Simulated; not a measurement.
# Be2Ge: one candidate structure, part 3 of 3

Aim: relax Be2Ge from this start, marcasite type (Pnnm, No. 58), and see where it ends.

DFT PBE, scalar-relativistic, plane waves, PAW.

### 4 Full relaxation

The input, input.yaml:

```yaml
crystal:
  lattice:
    - [-1.8857670258, 1.9498734303, 2.6324338368]
    - [1.8857670258, -1.9498734303, 2.6324338368]
    - [1.8857670258, 1.9498734303, -2.6324338368]
  atoms:
    - { symbol: Be, position: [0.7450121485, 0.2450121485, 0.5] }
    - { symbol: Be, position: [0.2549878515, 0.7549878515, 0.5] }
    - { symbol: Ge, position: [0.0, 0.0, 0.0] }
basis:
  ecutwfc: 420
kpoints:
  mp_grid: { grid: [16, 16, 16] }
hamiltonian:
  xc: pbe
scf:
  occupations: { method: gaussian, width: 0.1 }
output:
  forces: true
  stress: true
  eigenvalues: true
  write_density: true
  write_potential: true
  elf: true
  volumetric_format: npy
relax:
  adjacent_minimum: "off"
  f_tol: 0.01
  max_steps: 80
  cell: { stress_tol: 0.05 }
```

Run with:

```console
> dft run input.yaml --threads 1 --pin off --max-ram 2560MiB --backend cpu --events-out ev --progress --plain --runs-dir out
```

What it wrote, cut to the lines that bear on the results:

```text
Warning: RAYON_NUM_THREADS=1 ignored (pool sized by the plan → 1); use --threads N
[...]
Pseudopotentials: kind: paw
Pseudopotential: Be, paw, valence charge 2, recommended cutoff 420 eV (normal), Be.paw
Pseudopotential: Ge, paw, valence charge 14, recommended cutoff 420 eV (normal), Ge.paw
Functional definition: PBE
[...]
Crystal: 3 atoms, lattice volume = 38.718 Å³
[...]
  cell:  # Å, volume = 38.7528 Å³
    - [-1.9002390304676846, 1.8995059855075402, 2.6840738166630613]
    - [1.9002390304676846, -1.8995059855075402, 2.6840738166630613]
    - [1.9002390304676846, 1.8995059855075402, -2.6840738166630613]
  atoms:
    - { symbol: Be, position: [0.7500712543926139, 0.25007125439261396, 0.5] }
    - { symbol: Be, position: [0.24992874560738607, 0.7499287456073862, 0.5000000000000001] }
    - { symbol: Ge, position: [-1.3728767618378408e-20, -1.3728767618378408e-20, 0.0] }
```

Wall time 2.1 min (1 thread of Arm Neoverse V1, shared host); peak memory 0.6 GiB.

Step by step:

| step | E - E(step 1) (eV/cell) | largest force component (eV/Å) | pressure (GPa) | volume (Å³) |
| --- | --- | --- | --- | --- |
| 1 | 0.0000 | 0.0058 | 0.08 | 38.72 |
| 2 | -0.0083 | 0.0059 | -0.01 | 38.75 |
| 3 | -0.0104 | 0.0006 | 0.02 | 38.74 |
| 4 | -0.0104 | 0.0003 | -0.01 | 38.75 |
| 5 | -0.0105 | 0.0003 | 0.00 | 38.75 |

Step 1 is the start. Step 5 repeats the geometry before it on a plane-wave basis chosen anew for that cell, so its energy need not be comparable with the rows above.

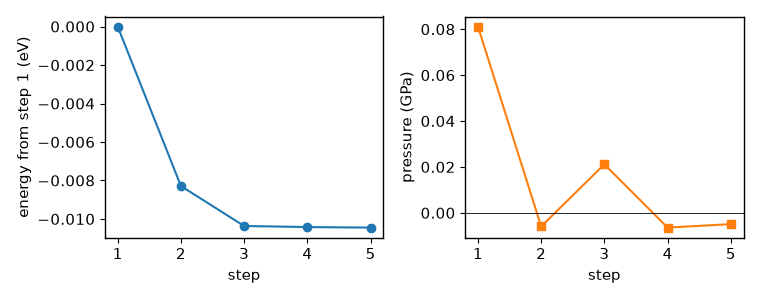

Energy and pressure along the relaxation.

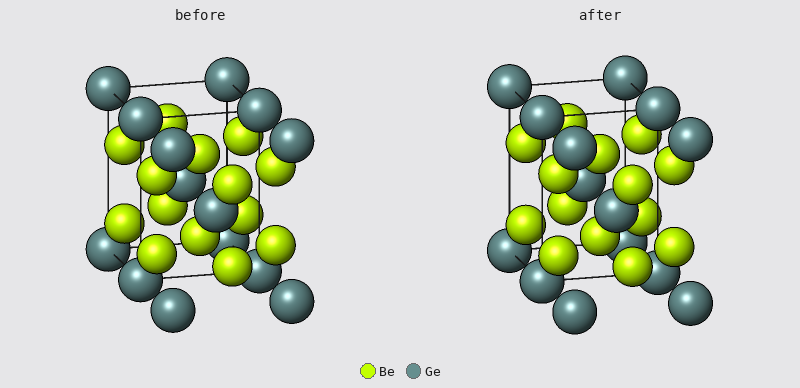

Before and after, at one scale. The change is too small to see at this scale.

Lengths and angles in the start's conventional setting:

|  | before | after | change |
| --- | --- | --- | --- |
| a (Å) | 3.772 | 3.800 | +0.8 % |
| b (Å) | 3.900 | 3.799 | -2.6 % |
| c (Å) | 5.265 | 5.368 | +2.0 % |
| volume (Å³/atom) | 12.91 | 12.92 | +0.1 % |
| shortest distance (Å) | 2.315 | 2.326 | +0.5 % |
| space group (0.01 Å) | Immm | Fm-3m | changed |

The run keeps the 8 symmetry operations of the start, so it could not have lowered the symmetry.

The maps below are laid out on this run's own conventional cell (a, b, c = 5.374, 5.374, 5.368 Å).

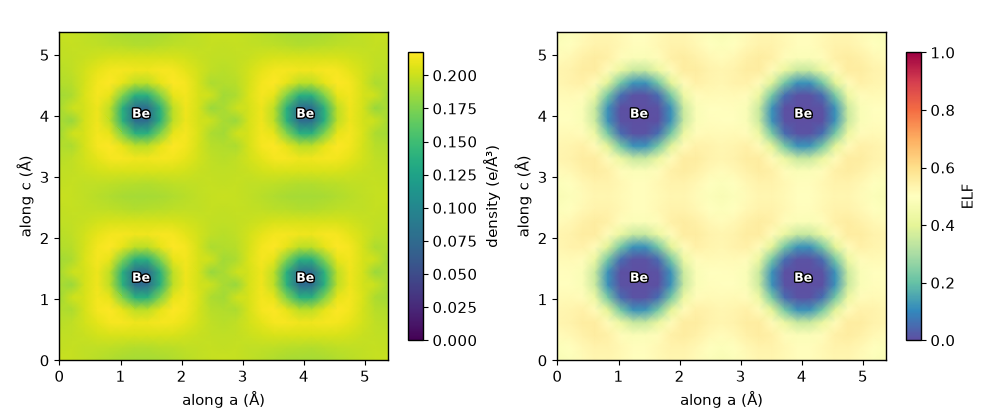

Density (left) and ELF (right) in a lattice plane of the grid's cell (edges 5.37 and 5.37 Å, at 0.250 of the third edge), which holds Be. Only atoms in the plane are labelled. Both are smooth fields of the valence electrons: close to the nuclei they are not physical.

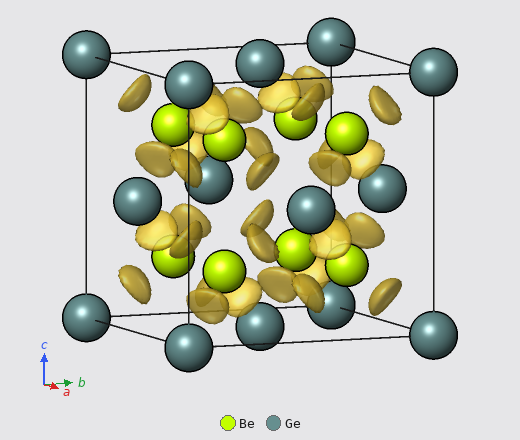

Surface of ELF = 0.70, drawn in one cell.

Outside the cores ELF peaks at 0.76 on the Be–Ge line, 0.9 Å from Be.

### 5 Changing settings: basis.precision f64, mp_grid.grid [20, 20, 20], eigensolver.kind davidson, mixing.algorithm msr1, mixing.beta 0.7, mixing.ndim 2

The input, input.yaml:

```yaml
crystal:
  lattice:
    - [-1.9002390305, 1.8995059855, 2.6840738167]
    - [1.9002390305, -1.8995059855, 2.6840738167]
    - [1.9002390305, 1.8995059855, -2.6840738167]
  atoms:
    - { symbol: Be, position: [0.7500712544, 0.2500712544, 0.5] }
    - { symbol: Be, position: [0.2499287456, 0.7499287456, 0.5] }
    - { symbol: Ge, position: [0.0, 0.0, 0.0] }
basis:
  ecutwfc: 420
  precision: f64
kpoints:
  mp_grid: { grid: [20, 20, 20] }
hamiltonian:
  xc: pbe
scf:
  occupations: { method: gaussian, width: 0.1 }
  eigensolver: { kind: davidson }
  mixing: { algorithm: msr1, beta: 0.7, ndim: 2 }
output:
  forces: true
  eigenvalues: true
  stress: true
```

Run with:

```console
> dft run input.yaml --threads 1 --pin off --max-ram 2560MiB --backend cpu --events-out ev --progress --plain --runs-dir out
```

What it wrote, cut to the lines that bear on the results:

```text
Warning: RAYON_NUM_THREADS=1 ignored (pool sized by the plan → 1); use --threads N
[...]
[... 4 set-up lines as earlier in the session ...]
[...]
Crystal: 3 atoms, lattice volume = 38.753 Å³
[...]
  atom   2  Be    -0.00000000    -0.00000000     0.00038746
  atom   3  Ge     0.00000000    -0.00000000     0.00000000
[...]
--- Stress (GPa, compression-positive) ---
       -0.039150      -0.000000       0.000000
       -0.000000       0.008510      -0.000000
        0.000000      -0.000000       0.036743
  P = ⅓ Tr σ = 0.0020 GPa (0.020 kbar)
--- Band table (eV; the first three rows and the last of 1166) ---
  k-point 0: bands = ["-15.7509", "-15.7509", "-15.7509", "-15.7056", "-15.7054", "-3.7079", "9.5591", "9.5646", "9.5711", "9.7018", "9.7074", "9.7125", "13.4228"]
[...]
```

It took 56 s on 1 thread of Arm Neoverse V1, shared host; peak memory 0.6 GiB.

| run | ending | energy change | pressure (GPa) | gap (eV) | force (eV/Å) | cycles | time |
| --- | --- | --- | --- | --- | --- | --- | --- |
| step 4 | converged | 0 | 0.0 | 0.00 | 0.00 | - | 2.1 min |
| variant | converged | 0.0 meV/atom | 0.0 | 0.00 | 0.00 | 10 | 56 s |

Changing the arithmetic precision, k-point mesh, solver and mixing leaves the energy as it was (0.0 meV/atom).

### 6 Results

What follows sums up all 3 parts. Changes of volume or cell count from the first structure of part 1.

Formation energies count from the elements, computed with the same settings in runs not shown here.

```
                          quantity                                                                      value
               cell (conventional)  a = 5.372 Å, b = 5.372 Å, c = 5.372 Å, α = 90.00°, β = 90.00°, γ = 90.00°
                       space group                                                            Fm-3m (No. 225)
                            volume                                                              12.92 Å³/atom
                   gap on the mesh                                                               none (metal)
formation energy from the elements                                                             +0.253 eV/atom
```

**Reading.** The structure ended in another space group than at the start: Pnnm to Fm-3m. The formation energy of +0.25 eV/atom is positive, so the elements lie lower than this structure; another structure of the compound can lie lower.
